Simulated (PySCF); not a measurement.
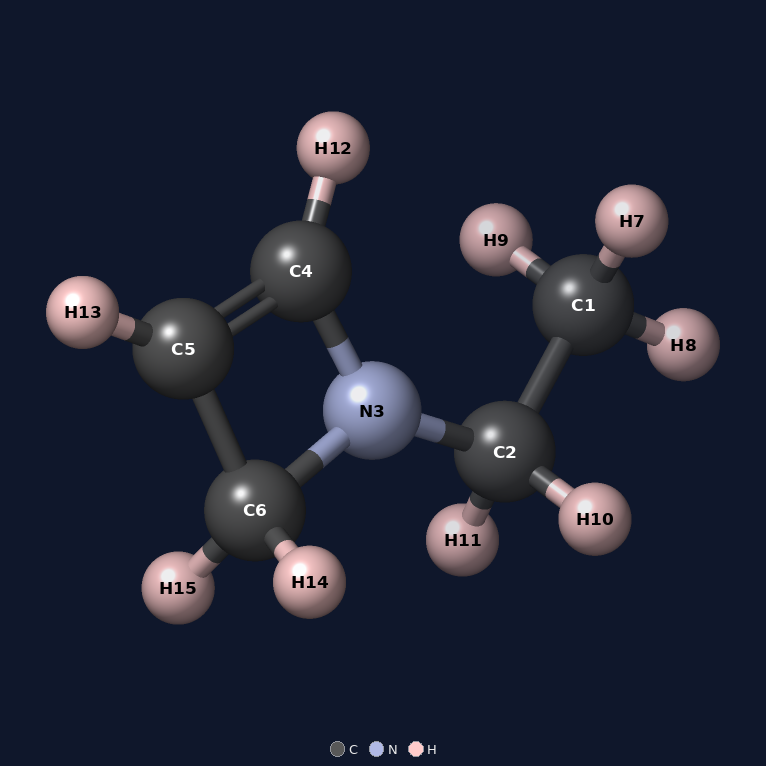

Charge +1, doublet. Computed geometry: GFN2-xTB optimisation. No frequency run is at hand to confirm it as a minimum. Method: UKS B3LYP, pcH-1 on C H N, non-relativistic (PySCF 2.14.0).

Give the isotropic hyperfine couplings (Fermi-contact term alone) of C1, C2, N3, C4, C5, C6, H7, H8, H9, H10, H11, H12, H13, H14, H15.

| atom | isotope | a_iso (MHz) |
| --- | --- | --- |
| C1 | 13C | 0.1 |
| C2 | 13C | −20.0 |
| N3 | 14N | 26.0 |
| C4 | 13C | −38.8 |
| C5 | 13C | 60.7 |
| C6 | 13C | −24.4 |
| H7 | 1H | 1.8 |
| H8 | 1H | −1.6 |
| H9 | 1H | 2.1 |
| H10 | 1H | 113.6 |
| H11 | 1H | 97.7 |
| H12 | 1H | 3.5 |
| H13 | 1H | −48.1 |
| H14 | 1H | 12.4 |
| H15 | 1H | 12.5 |

Timing: the PySCF run behind this (15 atoms in its input) took 38 s (wall time) on one thread of Arm Neoverse V1, with a peak memory of 0.95 GiB. The host was shared, so the time is rough.
